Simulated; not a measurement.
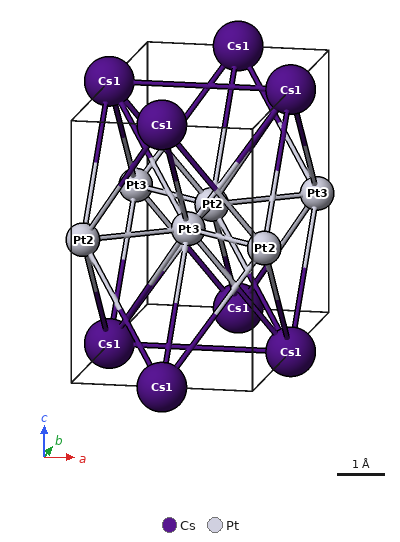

*The structure as given in the input (ball-and-stick view of the cell 2 times as large as that of the calculation, set on its symmetry axes, seen slightly off an axis; atoms are numbered from 1 in the order of the input).*

## Run report: CsPt₂, single-point calculation

The run: single-point calculation of CsPt₂ (Cmmm, 3 atoms in the cell). Method and program: DFT PBE, scalar-relativistic, plane waves, PAW, no spin polarisation.

The structure was made by swapping elements on the sites of another compound; it need not be a known phase. It belongs to a series of runs on one base structure; here: the structure that the rattled 2H molybdenite type (P6_3/mmc, No. 194) fell into. Figures and captions count atoms from 1; the log counts them from 0 in places.

Input:
```yaml
crystal:
  lattice:
    - [1.999802548, -4.0013600767, 0.0]
    - [1.999802548, 4.0013600767, 0.0]
    - [0.0, 0.0, 5.7987459798]
  atoms:
    - { symbol: Cs, position: [0.5, 0.5, 0.0] }
    - { symbol: Pt, position: [0.8462594141, 0.1537405859, 0.5] }
    - { symbol: Pt, position: [0.1537405859, 0.8462594141, 0.5] }
basis:
  ecutwfc: 420
kpoints:
  mp_grid: { grid: [6, 6, 4] }
hamiltonian:
  xc: pbe
scf:
  occupations: { method: gaussian, width: 0.1 }
  lower_state_search: "off"
output:
  forces: true
  stress: true
  eigenvalues: true
```

Run on 1 thread of Intel Xeon (Granite Rapids), 192 GiB of memory available, shared host.

Launched with:
```bash
dft run input.yaml --threads 1 --pin off --max-ram 2560MiB --backend cpu --events-out ev --progress --plain --runs-dir out
```

What the program printed:
```
Engine: dft, x86_64-unknown-linux-gnu
Pseudopotentials: kind: paw
Pseudopotential: Cs, paw, valence charge 9, recommended cutoff 420 eV (normal), Cs.paw
Pseudopotential: Pt, paw, valence charge 18, recommended cutoff 420 eV (normal), Pt.paw
Functional definition: PBE
  parameter kappa = 0.804
  parameter beta = 0.06672455060314922
  exchange = pbe_x(kappa = kappa, mu = beta*pi^2/3)
  correlation = pbe_c(beta = beta)
Crystal: 3 atoms, lattice volume = 92.802 Å³
Basis set: ecut = 420 eV, 1841 PW (Γ), exchange–correlation on 60×60×80 points (8 copies of the dense FFT grid, shifted against one another)
Bands: 27, of which v1, the nominal top of the filled ones, is band 23 counted from 1 (22 counted from 0)
Symmetry: 8 space group operations
Space group: Cmmm (ITA 65), of the structure as read, at distance tolerance 4.5e-5 Å
k-points: 39 of 144
Non-local potential: Cs, projectors of the file, l = 0: 3, l = 1: 2, l = 2: 2, l = 3: 2
Non-local potential: Pt, projectors of the file, l = 0: 3, l = 1: 2, l = 2: 2, l = 3: 1
PAW form: soft (Blöchl's): semilocal exchange-correlation on the pseudo side does not see the compensation charge
PAW one-centre angular grid: Cs, 194 points (default); XC on 64 Gauss nodes
PAW one-centre angular grid: Pt, 590 points (default); XC on 64 Gauss nodes
Initial density: superposition of atomic densities (neutral atoms: chi_scale 0, normalization atom), corrected by the library's trained network
Initial wavefunctions: pseudopotential atomic-orbital guess
Functional: x = pbe(κ = 0.804, μ = 0.2195149727645171), c = pbe(β = 0.06672455060314922)
SCF iter   1: F=—  HF=-30716.526270 eV  |F-HF|=—  |Δ(HF+E_count)|=         —  Δρ=6.38e-3  dr2=2.65e-2  ethr=1.77e-3  ⟨swp⟩=5.9  Hψ=4427  notcnv=0
preconditioner: auto → LDOS  [metal: Δε(μ)=0.011 eV  Ē_g=6.731 eV  σ=0.100 eV  W_gap=0.06  n_scr=22 (ndim 8)  ℏωp=20.0 eV  f_vac=0.061  D(μ)=4.76/eV (n_scr^D=46)  β→1.0]
SCF iter   2: F=—  HF=-30716.522187 eV  |F-HF|=—  |Δ(HF+E_count)|=   4.08e-3  Δρ=3.62e-3  dr2=6.74e-3  ethr=5.90e-5  ⟨swp⟩=2.6  Hψ=2094  notcnv=0  defer=3
SCF iter   3: F=—  HF=-30716.520900 eV  |F-HF|=—  |Δ(HF+E_count)|=   1.29e-3  Δρ=7.51e-4  dr2=4.92e-4  ethr=1.50e-5  ⟨swp⟩=2.4  Hψ=1915  notcnv=0  defer=3
SCF iter   4: F=—  HF=-30716.520836 eV  |F-HF|=—  |Δ(HF+E_count)|=   6.49e-5  Δρ=1.69e-4  dr2=2.37e-5  ethr=1.09e-6  ⟨swp⟩=2.0  Hψ=1455  notcnv=0  defer=3
SCF iter   5: F=—  HF=-30716.520827 eV  |F-HF|=—  |Δ(HF+E_count)|=   8.69e-6  Δρ=5.90e-5  dr2=4.62e-6  ethr=5.27e-8  ⟨swp⟩=2.2  Hψ=1790  notcnv=0  defer=3
SCF iter   6: F=—  HF=-30716.520827 eV  |F-HF|=—  |Δ(HF+E_count)|=   4.38e-7  Δρ=1.93e-5  dr2=4.30e-7  ethr=1.03e-8  ⟨swp⟩=2.0  Hψ=1460  notcnv=0  defer=3
SCF iter   7: F=-30716.520827 eV  HF=-30716.520827 eV  |F-HF|=1.14e-8  |Δ(HF+E_count)|=   1.02e-7  Δρ=5.32e-6  dr2=2.11e-8  ethr=2.22e-10  ⟨swp⟩=5.4  Hψ=4178  notcnv=0
SCF 1 converged in 7 iterations: F = -30716.520827 eV  dr2 = 2.11e-8
  greatest PAW one-centre occupation: 1.000 electrons in one spin orbital (limit 2), on the Pt atom at site 2 (counted from 0), in its partial waves of l = 0
```

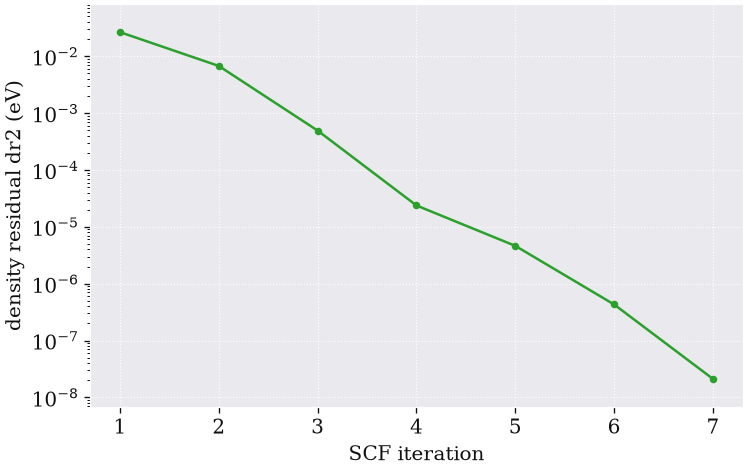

*Convergence of the self-consistent field: density residual dr2 against the SCF iteration.*

The residual falls at every step.

```
SCF converged after 7 iterations
Free energy (F): -30716.520827 eV
Harris-Foulkes:  -30716.520827 eV  (|F-HF|=1.14e-8)
Internal energy: -30716.498033 eV  (E = F + TS)
E sigma→0 (E₀):  -30716.509430 eV
Entropy (-TS):   -0.022795 eV (-7.598 meV/atom)
Fermi energy:    9.628271 eV
--- Per-component energies (eV) ---
  E_band       = -723.210850
  E_kinetic    = 1418.324494
  E_local      = -6535.042707  (includes V_loc(G=0)·N_el)
  E_nonlocal   = 430.829883
  E_hartree    = 2647.493930
  E_xc         = -696.991578
  E_vxc        = -730.597031  (∫ρ·V_xc dr)
  E_paw        = -23976.197162  (= ΣΔE_a)
  E_vpaw       = -601.709576  (= ΣTr[D̂ρ^β])
  E_aug_tail   = 0.000390  (compensation charges beyond the density's cutoff)
  E_ewald      = -4004.915282
  E_smearing   = -0.022795  (= −TS)
  E_closure    = 0.000000  (closes the sum)
  Σ components = -30716.520827   (vs F -30716.520827, Δ=0.00e0)
--- Forces (eV/Å), atoms counted from 1 ---
  atom   1  Cs     0.00000000    -0.00000000     0.00000000
  atom   2  Pt     0.00000000    -0.03089086     0.00000000
  atom   3  Pt     0.00000000     0.03089086    -0.00000000
  max |Σ_I F_I| component: 3.47e-18 eV/Å
--- Stress (GPa, compression-positive) ---
        0.041811       0.000000      -0.000000
        0.000000      -0.021493       0.000000
       -0.000000       0.000000      -0.010019
  P = ⅓ Tr σ = 0.0034 GPa (0.034 kbar)
--- Band table (eV; the first three rows and the last of 39) ---
  k-point 0: bands = ["-88.0438", "-87.9725", "-42.8113", "-42.5196", "-42.1856", "-42.1739", "-41.8913", "-41.7806", "-11.8624", "1.2836", "1.5302", "1.7905", "3.6090", "6.2548", "6.3593", "6.5077", "6.8160", "7.1461", "7.2777", "7.8066", "8.7038", "8.9687", "9.2875", "12.4164", "12.6386", "13.7702", "15.3854"]
  k-point 1: bands = ["-88.0438", "-87.9725", "-42.8113", "-42.5196", "-42.1856", "-42.1739", "-41.8912", "-41.7806", "-11.8606", "1.0860", "1.5360", "1.7891", "3.9233", "6.2556", "6.3361", "6.4773", "7.0539", "7.1352", "7.3119", "7.7769", "8.7599", "8.9764", "9.3252", "10.8925", "13.4624", "14.0697", "15.6629"]
  k-point 2: bands = ["-88.0438", "-87.9725", "-42.8113", "-42.5196", "-42.1856", "-42.1739", "-41.8912", "-41.7806", "-11.8587", "0.9233", "1.5418", "1.7876", "4.1967", "6.2565", "6.3134", "6.4472", "7.1243", "7.2285", "7.5894", "7.7500", "8.8136", "8.9883", "9.3582", "9.8214", "13.8853", "14.4607", "15.8652"]
  k-point 38: bands = ["-88.0143", "-88.0020", "-42.6115", "-42.5617", "-42.3915", "-42.1298", "-41.8473", "-41.8250", "-11.8016", "0.8282", "1.2945", "1.6693", "4.6242", "4.9332", "5.6158", "6.7628", "6.8573", "7.5892", "7.9843", "8.1108", "8.8571", "9.2612", "10.5768", "11.1915", "12.3475", "13.7858", "14.1723"]
```

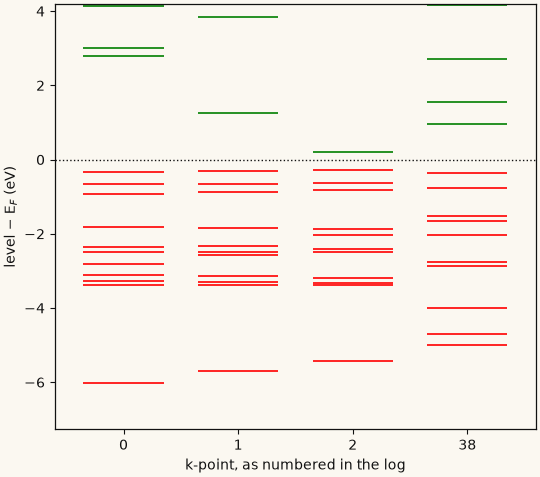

*Kohn–Sham levels near the Fermi level (dotted) at the few k-points that the log prints; levels within 0.02 eV of each other stand side by side.*

The system is metallic on the full mesh.

Results in brief:

```csv
quantity,value
outcome,converged
space group (tolerance 0.01 Å),Cmmm (65)
electrons treated,45
free energy,−30716.5208 eV
Fermi energy,9.628 eV
gap on the k-point mesh,none (metallic)
pressure,0.00 GPa
largest force (length of the vector),0.031 eV/Å
wall time,2.4 s
peak memory,0.43 GiB
```

Remarks:

Spin–orbit coupling is left out, which matters for Pt.
